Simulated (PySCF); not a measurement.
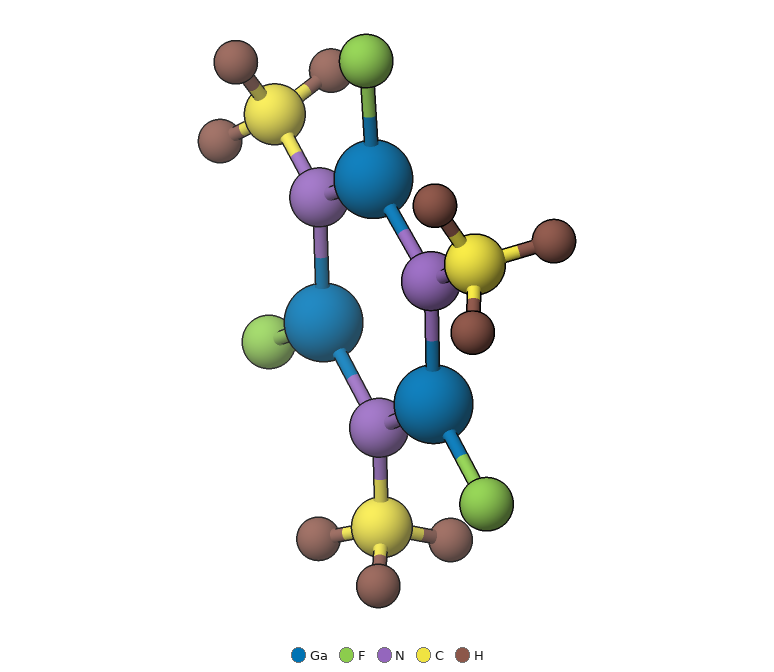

The picture shows a molecular structure as a ball-and-stick model.

The computed structure is the end point of a PBE0-D3(BJ)/def2-SVP optimisation. No frequency run is at hand to confirm it as a minimum.

> Give the formula.

C₃H₉F₃Ga₃N₃, 21 atoms: 3 carbon, 9 hydrogen, 3 fluorine, 3 gallium and 3 nitrogen.

> Count the bonded pairs by element.

9 C–H, 6 Ga–N, 3 F–Ga, 3 C–N. Sticks follow a distance rule.

Run time: a run of the PBE0-D3(BJ)/def2-SVP geometry optimisation behind this (21 atoms in its input) needed 5.6 min (wall time) on 2 threads of Intel Xeon Platinum 8375C, with a peak memory of 2.5 GiB. The host was shared with other jobs.
